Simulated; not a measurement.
# Single-point calculation of GdRh

- system: GdRh (Pm-3m, 2 atoms in the cell)
- method: DFT, PBEsol, plane waves, PAW, Ueff = 1 eV on Gd f, spin-polarised

The structure was built on a prototype by a generator; it need not be a known phase. Figures and captions count atoms from 1; the log counts them from 0 in places.

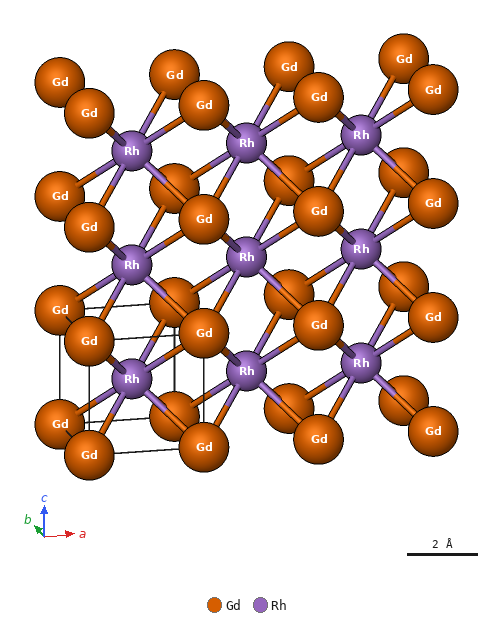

**Figure 1.** The input geometry (ball-and-stick view of the cell of the calculation, repeated 3 × 1 × 3, seen slightly off an axis). Near neighbours in the crystal (not all of them lie inside the picture): Gd has 8 Rh at 2.95 Å; Rh has 8 Gd at 2.95 Å.

Input
```yaml
crystal:
  lattice:
    - [3.4049778438, 0.0, 0.0]
    - [0.0, 3.4049778438, 0.0]
    - [0.0, 0.0, 3.4049778438]
  atoms:
    - { symbol: Gd, position: [0.0, 0.0, 0.0], spin: -4.0 }
    - { symbol: Rh, position: [0.5, 0.5, 0.5], spin: 4.0 }
basis:
  ecutwfc: 420
  ecutrho_ratio: 4
kpoints:
  mp_grid: { grid: [10, 10, 10] }
hamiltonian:
  xc: pbesol
  hubbard: { sites: [{ species: Gd, l: f, u_eff: 1.0 }], double_counting: amf }
scf:
  occupations: { method: gaussian, width: 0.15 }
output:
  forces: true
  stress: true
  write_density: true
  write_potential: true
  elf: true
  volumetric_format: npy
magnetization:
  spin_polarized: true
```

Machine: 4 threads of an Arm (aarch64) CPU, shared host.

Launch command:
```bash
dft run input.yaml --threads 4 --pin off --max-ram 4096MiB --backend cpu --events-out ev --progress --plain --runs-dir out
```

What the program printed
```
Gd: projections on atomic orbitals take those of the free atom [Kr 4d10] 4f7 5s2 5p6 5d1 6s2, of charge +0.00 (hamiltonian.pseudopotentials.projection_atoms); the dataset's partial waves leave at most 2.5e-4 of an orbital's norm unspanned inside its sphere
Rh: projections on atomic orbitals take those of the free atom [Ar 3d10] 4s2 4p6 4d8 5s1, of charge +0.00 (hamiltonian.pseudopotentials.projection_atoms); the dataset's partial waves leave at most 8.9e-6 of an orbital's norm unspanned inside its sphere
Engine: dft, aarch64-unknown-linux-gnu
Pseudopotentials: kind: paw
Pseudopotential: Gd, paw, valence charge 18, recommended cutoff 420 eV (normal), Gd.paw
Pseudopotential: Rh, paw, valence charge 17, recommended cutoff 420 eV (normal), Rh.paw
Functional definition: PBEsol
  exchange = pbesol_x
  correlation = pbesol_c
Crystal: 2 atoms, lattice volume = 39.477 Å³
Basis set: ecut = 420 eV, 751 PW (Γ), exchange–correlation on 48×48×48 points (8 copies of the dense FFT grid, shifted against one another)
Bands: 26, of which v1, the nominal top of the filled ones, is band 18 counted from 1 (17 counted from 0)
Symmetry: 48 space group operations
Space group: Pm-3m (ITA 221), of the structure as read, at distance tolerance 3.4e-5 Å
Magnetic group: BNS 221.92 (UNI 1594), of the structure as read, at distance tolerance 3.4e-5 Å
k-points: 56 of 1000
Non-local potential: Gd, projectors of the file, l = 0: 3, l = 1: 2, l = 2: 2, l = 3: 3
Non-local potential: Rh, projectors of the file, l = 0: 3, l = 1: 2, l = 2: 2, l = 3: 1
PAW form: soft (Blöchl's): semilocal exchange-correlation on the pseudo side does not see the compensation charge
PAW frozen core: Gd, regenerated for the run's functional, and the local potential with it (the file was generated under x = pbe(κ = 0.804, μ = 0.2195149727645171), c = pbe(β = 0.06672455060314922))
PAW frozen core: Rh, regenerated for the run's functional, and the local potential with it (the file was generated under x = pbe(κ = 0.804, μ = 0.2195149727645171), c = pbe(β = 0.06672455060314922))
PAW one-centre angular grid: Gd, 590 points (default); XC on 64 Gauss nodes
PAW one-centre angular grid: Rh, 590 points (default); XC on 64 Gauss nodes
Initial density: superposition of atomic densities (chi_scale 0.1, normalization cell, long waves kept (reshape's long-wave potential 0.00 eV rms))
Starting moments: Σ|m| = 8 μB on 2 of 2 sites
Starting magnetic order: compensated ferrimagnet; no operation exchanges its spin sublattices
Initial wavefunctions: pseudopotential atomic-orbital guess
Functional: x = pbesol(κ = 0.804, μ = 0.12345679012345678), c = pbesol(β = 0.046)
SCF iter   1: F=—  HF=-15583.541519 eV  |F-HF|=—  |Δ(HF+E_count)|=         —  Δρ=7.01e-1 (↑7.01e-1 ↓3.43e-1)  dr2=5.67e2  dr2_m=1.45e1  M=0.453 μB ∫|m|=1.280 μB  β_m=0.30  ethr=3.10e-3  ⟨swp⟩=5.2  Hψ=11067  notcnv=0  defer=2
preconditioner: auto → Kerker (q_TF=auto, 2.674 Å⁻¹)  [metal: Δε(μ)=0.022 eV  Ē_g=9.918 eV  σ=0.150 eV  W_gap=0.08  n_scr=18 (ndim 8)  ℏωp=29.5 eV  f_vac=0.000  D(μ)=3.06/eV (n_scr^D=32)]
spin=Collinear: Kerker preconditioning applied to the charge; magnetization (m = ρ↑ − ρ↓) channel mixes plain (no charge-response kernel on spin).
SCF iter   2: F=—  HF=-15677.446209 eV  |F-HF|=—  |Δ(HF+E_count)|=    9.39e1  Δρ=7.49e-1 (↑5.15e-1 ↓7.49e-1)  dr2=5.87e2  dr2_m=8.74e0  M=-0.056 μB ∫|m|=0.504 μB  β_m=0.30  ethr=3.10e-3  ⟨swp⟩=9.8  Hψ=11972  notcnv=0  defer=273
SCF iter   3: F=—  HF=-15575.464849 eV  |F-HF|=—  |Δ(HF+E_count)|=    1.02e2  Δρ=4.47e-1 (↑4.47e-1 ↓3.99e-1)  dr2=2.57e2  dr2_m=2.95e0  M=-1.946 μB ∫|m|=2.290 μB  β_m=0.30  ethr=3.10e-3  ⟨swp⟩=4.7  Hψ=9331  notcnv=0  defer=198
SCF iter   4: F=—  HF=-15738.996699 eV  |F-HF|=—  |Δ(HF+E_count)|=    1.64e2  Δρ=7.94e-1 (↑7.94e-1 ↓6.06e-1)  dr2=8.70e2  dr2_m=3.57e0  M=0.197 μB ∫|m|=0.507 μB  β_m=0.30  ethr=3.10e-3  ⟨swp⟩=5.6  Hψ=11320  notcnv=0  defer=101
SCF iter   5: F=—  HF=-15574.855488 eV  |F-HF|=—  |Δ(HF+E_count)|=    1.64e2  Δρ=5.75e-1 (↑5.75e-1 ↓5.05e-1)  dr2=4.84e2  dr2_m=8.38e-1  M=1.701 μB ∫|m|=1.843 μB  β_m=0.30  ethr=3.10e-3  ⟨swp⟩=4.8  Hψ=10039  notcnv=0  defer=219
SCF iter   6: F=—  HF=-15562.798735 eV  |F-HF|=—  |Δ(HF+E_count)|=    1.21e1  Δρ=4.19e-1 (↑3.95e-1 ↓4.19e-1)  dr2=1.09e1  dr2_m=5.82e1  M=-6.047 μB ∫|m|=6.364 μB  β_m=0.30  ethr=3.10e-3  ⟨swp⟩=4.0  Hψ=7521  notcnv=0  defer=200
SCF iter   7: F=—  HF=-15569.638427 eV  |F-HF|=—  |Δ(HF+E_count)|=    6.84e0  Δρ=4.49e-1 (↑4.49e-1 ↓3.71e-1)  dr2=3.10e2  dr2_m=6.63e-1  M=-0.447 μB ∫|m|=2.484 μB  β_m=0.30  ethr=3.10e-3  ⟨swp⟩=4.5  Hψ=7229  notcnv=0  defer=93
SCF iter   8: F=—  HF=-15566.130119 eV  |F-HF|=—  |Δ(HF+E_count)|=    3.51e0  Δρ=3.95e-1 (↑3.95e-1 ↓2.27e-1)  dr2=2.63e1  dr2_m=3.31e1  M=-6.099 μB ∫|m|=6.269 μB  β_m=0.30  ethr=3.10e-3  ⟨swp⟩=4.3  Hψ=7597  notcnv=0  defer=187
SCF iter   9: F=—  HF=-15566.159849 eV  |F-HF|=—  |Δ(HF+E_count)|=   2.97e-2  Δρ=3.07e-1 (↑3.07e-1 ↓2.36e-1)  dr2=4.76e0  dr2_m=2.64e1  M=-6.806 μB ∫|m|=7.099 μB  β_m=0.30  ethr=3.10e-3  ⟨swp⟩=3.5  Hψ=5876  notcnv=0  defer=146
SCF iter  10: F=—  HF=-15567.386768 eV  |F-HF|=—  |Δ(HF+E_count)|=    1.23e0  Δρ=2.30e-1 (↑2.30e-1 ↓1.57e-1)  dr2=3.75e0  dr2_m=1.34e1  M=-6.852 μB ∫|m|=7.156 μB  β_m=0.30  ethr=3.10e-3  ⟨swp⟩=2.1  Hψ=4467  notcnv=0  defer=195
SCF iter  11: F=—  HF=-15568.320031 eV  |F-HF|=—  |Δ(HF+E_count)|=   9.33e-1  Δρ=1.76e-1 (↑1.76e-1 ↓9.56e-2)  dr2=4.62e0  dr2_m=6.42e0  M=-6.876 μB ∫|m|=7.148 μB  β_m=0.30  ethr=3.10e-3  ⟨swp⟩=2.6  Hψ=3837  notcnv=0  defer=194
Mixer restart at iter 11: flushing history
spin-set hold released at iteration 11 (site moments contracting): the magnetisation degrees of freedom join the quasi-Newton model from the next iteration; the mixer history was flushed
SCF iter  12: F=—  HF=-15567.954535 eV  |F-HF|=—  |Δ(HF+E_count)|=   3.65e-1  Δρ=1.17e-1 (↑1.17e-1 ↓9.18e-2)  dr2=3.64e-1  dr2_m=3.92e0  M=-6.925 μB ∫|m|=7.218 μB  β_m=0.65  ethr=3.10e-3  ⟨swp⟩=3.4  Hψ=6379  notcnv=0  defer=194
SCF iter  13: F=—  HF=-15568.891769 eV  |F-HF|=—  |Δ(HF+E_count)|=   9.37e-1  Δρ=4.51e-2 (↑4.51e-2 ↓2.92e-2)  dr2=2.66e0  dr2_m=7.13e-2  M=-6.998 μB ∫|m|=7.204 μB  β_m=0.60  ethr=1.04e-3  ⟨swp⟩=4.1  Hψ=7842  notcnv=0  defer=189
SCF iter  14: F=—  HF=-15568.224634 eV  |F-HF|=—  |Δ(HF+E_count)|=   6.67e-1  Δρ=8.22e-3 (↑3.07e-3 ↓8.22e-3)  dr2=5.90e-2  dr2_m=3.04e-3  M=-7.028 μB ∫|m|=7.241 μB  β_m=0.57  ethr=1.04e-3  ⟨swp⟩=3.5  Hψ=6876  notcnv=0  defer=197
SCF iter  15: F=—  HF=-15568.207518 eV  |F-HF|=—  |Δ(HF+E_count)|=   1.71e-2  Δρ=4.16e-3 (↑1.39e-3 ↓4.16e-3)  dr2=1.42e-2  dr2_m=1.28e-3  M=-7.021 μB ∫|m|=7.224 μB  β_m=0.79  ethr=1.69e-4  ⟨swp⟩=2.4  Hψ=4802  notcnv=0  defer=191
SCF iter  16: F=—  HF=-15568.204783 eV  |F-HF|=—  |Δ(HF+E_count)|=   2.73e-3  Δρ=1.30e-3 (↑1.30e-3 ↓9.41e-4)  dr2=1.28e-3  dr2_m=5.00e-5  M=-7.012 μB ∫|m|=7.194 μB  β_m=0.86  ethr=4.05e-5  ⟨swp⟩=2.1  Hψ=4365  notcnv=0  defer=191
SCF iter  17: F=—  HF=-15568.205108 eV  |F-HF|=—  |Δ(HF+E_count)|=   3.25e-4  Δρ=8.60e-4 (↑4.03e-4 ↓8.60e-4)  dr2=3.29e-4  dr2_m=3.95e-5  M=-7.015 μB ∫|m|=7.188 μB  β_m=0.93  ethr=3.65e-6  ⟨swp⟩=2.1  Hψ=4149  notcnv=0  defer=191
SCF iter  18: F=—  HF=-15568.205053 eV  |F-HF|=—  |Δ(HF+E_count)|=   5.54e-5  Δρ=1.55e-4 (↑1.55e-4 ↓1.39e-4)  dr2=9.09e-6  dr2_m=5.86e-6  M=-7.018 μB ∫|m|=7.186 μB  β_m=0.97  ethr=9.40e-7  ⟨swp⟩=2.1  Hψ=3913  notcnv=0  defer=191
SCF iter  19: F=—  HF=-15568.205057 eV  |F-HF|=—  |Δ(HF+E_count)|=   3.75e-6  Δρ=9.62e-5 (↑8.28e-5 ↓9.62e-5)  dr2=5.93e-6  dr2_m=2.12e-6  M=-7.019 μB ∫|m|=7.184 μB  β_m=0.98  ethr=2.60e-8  ⟨swp⟩=2.2  Hψ=4633  notcnv=0  defer=191
SCF iter  20: F=—  HF=-15568.205057 eV  |F-HF|=—  |Δ(HF+E_count)|=   1.75e-7  Δρ=3.40e-5 (↑2.58e-5 ↓3.40e-5)  dr2=4.92e-7  dr2_m=2.63e-7  M=-7.019 μB ∫|m|=7.184 μB  β_m=0.99  ethr=1.69e-8  ⟨swp⟩=1.5  Hψ=2901  notcnv=0  defer=191
SCF iter  21: F=-15568.205057 eV  HF=-15568.205057 eV  |F-HF|=1.05e-8  |Δ(HF+E_count)|=   4.46e-8  Δρ=4.35e-6 (↑4.35e-6 ↓4.35e-6)  dr2=1.10e-8  dr2_m=4.20e-9  M=-7.020 μB ∫|m|=7.184 μB  ethr=2.86e-10  ⟨swp⟩=13.3  Hψ=23396  notcnv=0
SCF 1 converged in 21 iterations: F = -15568.205057 eV  dr2 = 1.10e-8
  greatest PAW one-centre occupation: 1.000 electrons in one spin orbital (limit 2), on the Rh atom at site 1 (counted from 0), in its partial waves of l = 0
```

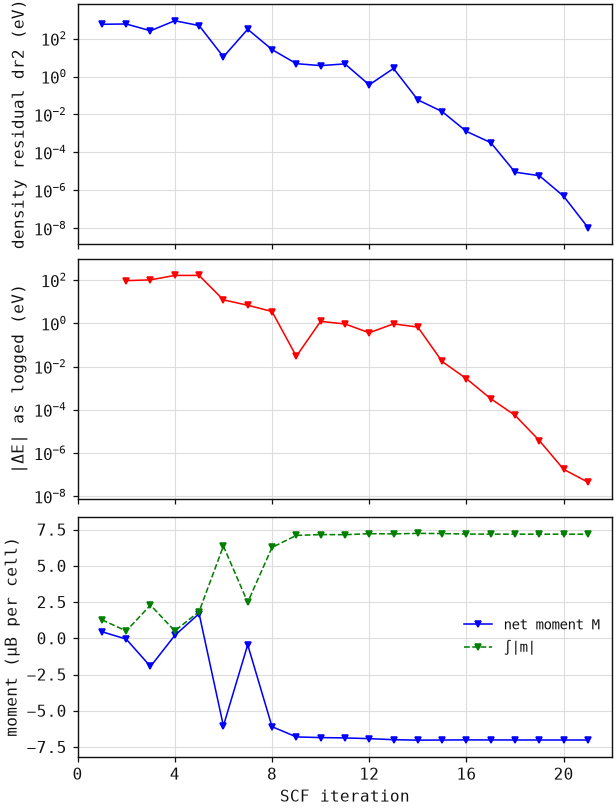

**Figure 2.** Convergence of the self-consistent field: density residual dr2, size of the energy change and magnetic moment against the SCF iteration. The residual falls unevenly and jumps up by a factor of two or more 3 times on the way down. The net moment goes from 0.5 to −7.0 μB per cell, with excursions between −7.0 and 1.7 on the way.

```
SCF converged after 21 iterations
Magnetization: -7.0196 μB (13.9902 up, 21.0098 down)
Absolute magnetization: 7.1836 μB (∫|ρ↑−ρ↓|, with the PAW one-centre terms)
Spin contamination: 0.0733 ħ² per cell (⟨S²⟩ above its minimum at these occupations)
Per-site moments (μB) at R_I (Å): [(-6.953025355902516, 1.2163788912222593), (0.0761923113492832, 1.2163788912222593)]
Free energy (F): -15568.205057 eV
Harris-Foulkes:  -15568.205057 eV  (|F-HF|=1.05e-8)
Internal energy: -15568.186610 eV  (E = F + TS)
E sigma→0 (E₀):  -15568.195833 eV
Entropy (-TS):   -0.018446 eV (-9.223 meV/atom)
Fermi energy:    17.960780 eV
--- Per-component energies (eV) ---
  E_band       = -70.249301
  E_kinetic    = 981.427216
  E_local      = -3531.326742  (includes V_loc(G=0)·N_el)
  E_nonlocal   = 652.332743
  E_hartree    = 1370.223835
  E_xc         = -453.423983
  E_vxc        = -531.924511  (∫ρ·V_xc dr)
  E_hubbard    = -0.000101  (on-site DFT+U / exact-exchange correction)
  E_vhub       = -0.000202  (the Hubbard potential's part of the band-sum identity)
  E_paw        = -9872.922857  (= ΣΔE_a)
  E_vpaw       = -381.199886  (= ΣTr[D̂ρ^β])
  E_aug_tail   = 0.000855  (compensation charges beyond the density's cutoff)
  E_ewald      = -4715.434946
  E_core_change = 0.937371  (= ΣΔE_core)
  E_smearing   = -0.018446  (= −TS)
  E_closure    = 0.000000  (closes the sum)
  Σ components = -15568.205057   (vs F -15568.205057, Δ=0.00e0)
DFT+U double counting: amf (around mean field; hamiltonian.hubbard.double_counting)
--- Forces (eV/Å), atoms counted from 1 ---
  atom   1  Gd     0.00000000    -0.00000000     0.00000000
  atom   2  Rh     0.00000000     0.00000000     0.00000000
  max |Σ_I F_I| component: 8.03e-29 eV/Å
--- Stress (GPa, compression-positive) ---
       -0.013167       0.000000       0.000000
        0.000000      -0.013167       0.000000
        0.000000       0.000000      -0.013167
  P = ⅓ Tr σ = -0.0132 GPa (-0.132 kbar)
--- Band table (eV; the first three rows and the last of 112) ---
  k-point 0 ↑: bands = ["-59.9972", "-27.9364", "-27.9364", "-27.9364", "-23.5419", "-1.4976", "-1.4976", "-1.4976", "12.3036", "13.9855", "13.9855", "16.2577", "16.2577", "16.2577", "19.0408", "19.0408", "19.0408", "19.0851", "19.0851", "19.0851", "19.1827", "20.5972", "20.5972", "25.2943", "25.2943", "25.2943"]
  k-point 1 ↑: bands = ["-59.9970", "-27.9402", "-27.9361", "-27.9361", "-23.5350", "-1.5907", "-1.4931", "-1.4931", "12.5249", "14.0507", "14.1348", "16.2349", "16.2349", "16.2707", "19.0351", "19.0533", "19.0599", "19.0599", "19.1008", "19.1008", "19.2035", "20.4539", "20.6746", "24.3117", "24.3117", "25.2014"]
  k-point 2 ↑: bands = ["-59.9967", "-27.9500", "-27.9354", "-27.9354", "-23.5170", "-1.8254", "-1.4814", "-1.4814", "13.1384", "14.2339", "14.5328", "16.1827", "16.1827", "16.3046", "18.9791", "19.0128", "19.1020", "19.1020", "19.1523", "19.1523", "19.2613", "20.0786", "20.7366", "22.9803", "22.9803", "24.9588"]
  k-point 55 ↓: bands = ["-59.9317", "-27.8969", "-27.8969", "-27.8969", "-26.4342", "-4.2931", "-4.2931", "-4.2931", "13.9001", "13.9590", "13.9590", "13.9590", "14.0434", "14.0434", "14.0434", "15.7023", "15.7023", "15.7023", "16.5745", "16.5745", "16.5745", "17.3512", "17.3512", "23.1865", "25.3402", "25.3402"]
Occupation matrices written to [file]
```

File v_z.tsv
```
# z_ang	v_es[eV]	v_tot_up[eV]	v_tot_dn[eV]
# format = dft-planar-average/11
# xc	pbesol
# density_cutoff_ev	1680
# datasets	Gd=:simpson_from_first_knot:soft:shift=-928461	Rh=:simpson_from_first_knot:soft:shift=-741675
# lattice	3.404977844	0.000000000	0.000000000
# lattice	0.000000000	3.404977844	0.000000000
# lattice	0.000000000	0.000000000	3.404977844
# sites	2
# site	64	0.000000000	0.000000000	0.000000000
# site	45	1.702488922	1.702488922	1.702488922
0.000000	6.059272e0	-6.640402e0	-7.067603e0
0.141874	6.349120e0	-6.277793e0	-6.697623e0
0.283748	7.167138e0	-5.238735e0	-5.636984e0
0.425622	8.398097e0	-3.654305e0	-4.019583e0
0.567496	9.888681e0	-1.749088e0	-2.074367e0
0.709370	1.137955e1	7.234213e-2	-2.057436e-1
0.851244	1.226573e1	1.070313e0	8.498005e-1
0.993119	1.196242e1	6.220806e-1	4.626443e-1
1.134993	1.048760e1	-1.210243e0	-1.321020e0
1.276867	8.444565e0	-3.731168e0	-3.812240e0
1.418741	6.537445e0	-6.103734e0	-6.169604e0
1.560615	5.209142e0	-7.746531e0	-7.802024e0
1.702489	4.732589e0	-8.328104e0	-8.377919e0
1.844363	5.209142e0	-7.746531e0	-7.802024e0
1.986237	6.537445e0	-6.103734e0	-6.169604e0
2.128111	8.444565e0	-3.731168e0	-3.812240e0
2.269985	1.048760e1	-1.210243e0	-1.321020e0
2.411859	1.196242e1	6.220806e-1	4.626443e-1
2.553733	1.226573e1	1.070313e0	8.498005e-1
2.695607	1.137955e1	7.234213e-2	-2.057436e-1
2.837482	9.888681e0	-1.749088e0	-2.074367e0
2.979356	8.398097e0	-3.654305e0	-4.019583e0
3.121230	7.167138e0	-5.238735e0	-5.636984e0
3.263104	6.349120e0	-6.277793e0	-6.697623e0
```

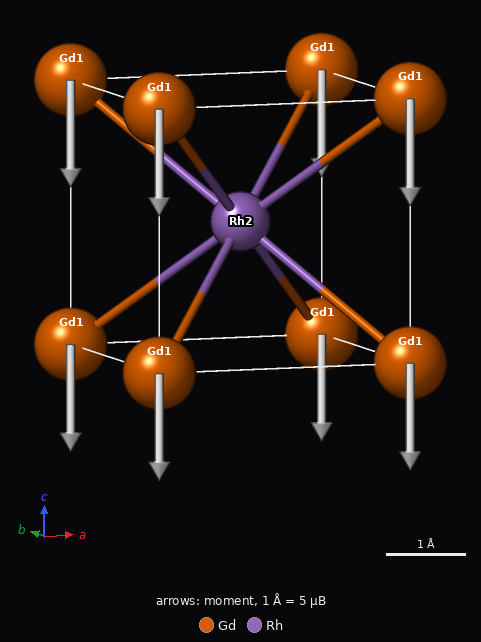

**Figure 3.** Magnetic moments of the sites as white arrows (ball-and-stick view of the cell of the calculation, seen slightly off an axis; atoms are numbered from 1 in the order of the input); small moments hardly show. The run is collinear, so the axis drawn is arbitrary. Site moments: Gd1 (−6.95 μB); Rh2 (0.08 μB). They are counted near the atoms and needn't add up to the moment of the cell.

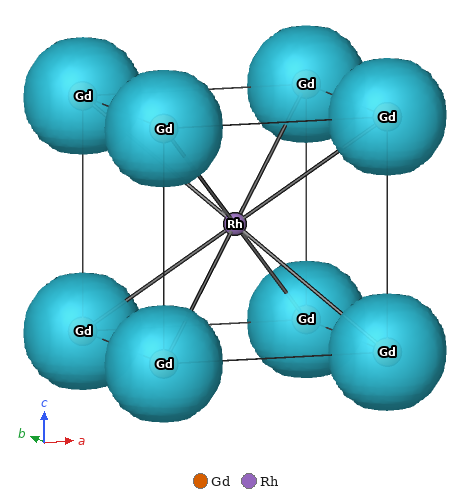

**Figure 4.** Isosurface of the spin density (up minus down) at −0.3 e/Å³ (cyan), seen slightly off an axis. Sticks mark near contacts. The outline is the cell set on symmetry axes. The cell of the calculation (2 atoms) carries 7.0 μB net. Core electrons are frozen (PAW), so the fields are smoothed inside the atomic spheres.

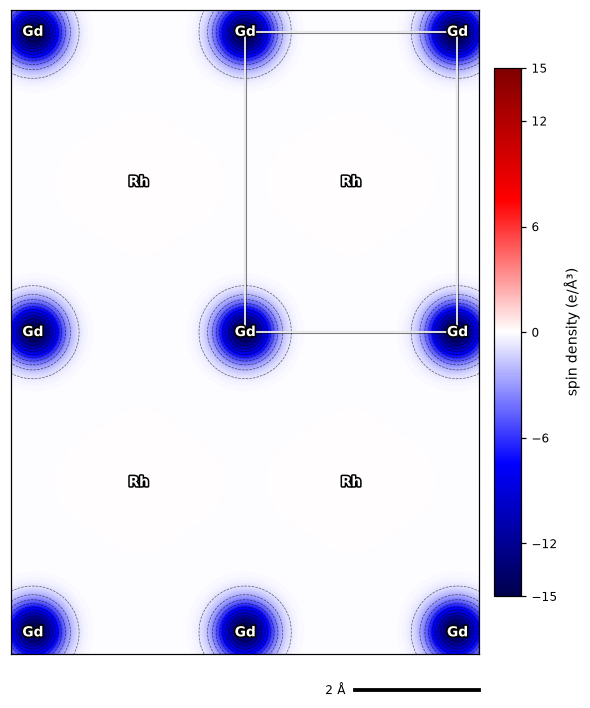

**Figure 5.** Spin density on the (110) plane of the conventional cell. The plane passes through Gd and Rh nuclei. The cell of the calculation (2 atoms) carries 7.0 μB net.

Key numbers

- outcome: converged
- space group (tolerance 0.01 Å): Pm-3m (221)
- electrons treated: 35
- free energy: −15568.2051 eV
- Fermi energy: 17.961 eV
- net moment of the cell: −7.02 μB
- integrated absolute moment: 7.18 μB
- pressure: −0.01 GPa
- largest force (length of the vector): under 0.001 eV/Å
- wall time: 11 s (CPU time 36 s)
- peak memory: 0.49 GiB

Remarks

Settings chosen away from the usual ones: scf.occupations.method = "gaussian", scf.occupations.width = 0.15, hamiltonian.hubbard = {"sites": [{"species": "Gd", "l": "f", "u_eff": 1.0}], "double_counting": "amf"}, magnetization = {"spin_polarized": true}. DFT+U on an f shell has many self-consistent states, and spin–orbit coupling is left out here.
